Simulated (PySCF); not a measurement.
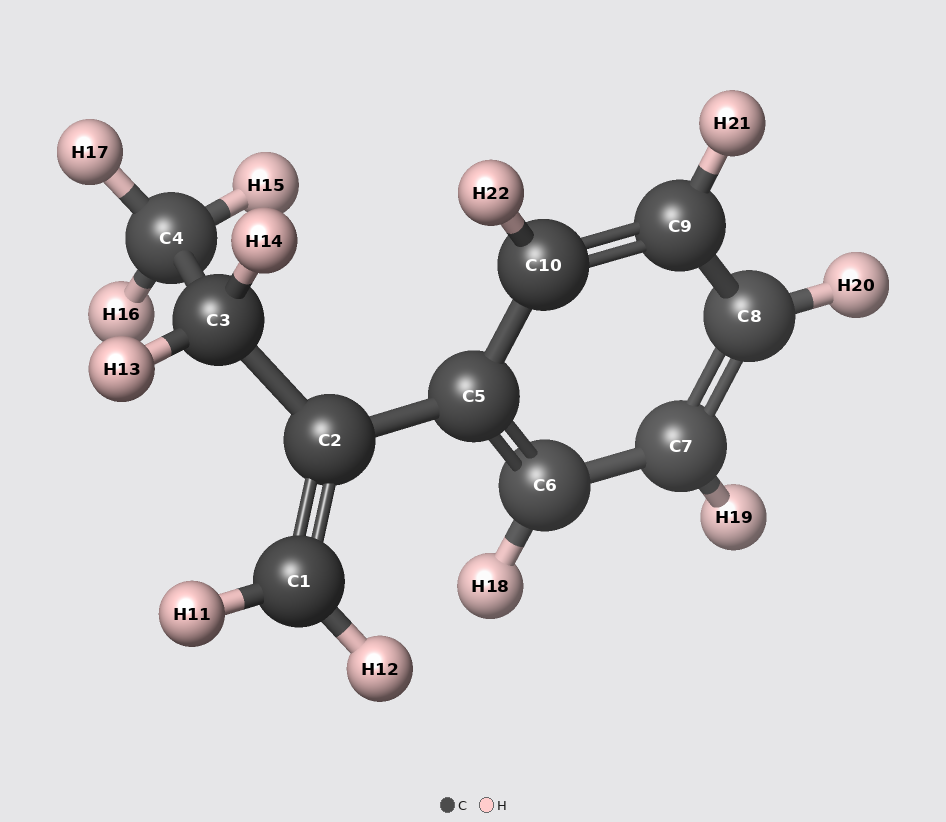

The atoms are numbered. Computed geometry: PBE0-D3(BJ)/def2-SVP optimisation. No frequency run is at hand to confirm it as a minimum.

What are the angles C2–C3–H13, C2–C3–H14, C2–C5–C10, C4–C3–H13, C5–C6–H18, C5–C10–C9, C5–C10–H22, C7–C6–H18, C7–C8–C9, C8–C7–H19, C8–C9–C10, C8–C9–H21?

```csv
angle,degrees
C2–C3–H13,108.6
C2–C3–H14,109.4
C2–C5–C10,121.2
C4–C3–H13,110.1
C5–C6–H18,119.0
C5–C10–C9,121.0
C5–C10–H22,119.7
C7–C6–H18,119.8
C7–C8–C9,119.4
C8–C7–H19,120.1
C8–C9–C10,120.3
C8–C9–H21,120.1
```

The PBE0-D3(BJ)/def2-SVP geometry optimisation behind this (22 atoms in its input) needed 7.4 min of wall time on one thread (processor not recorded).
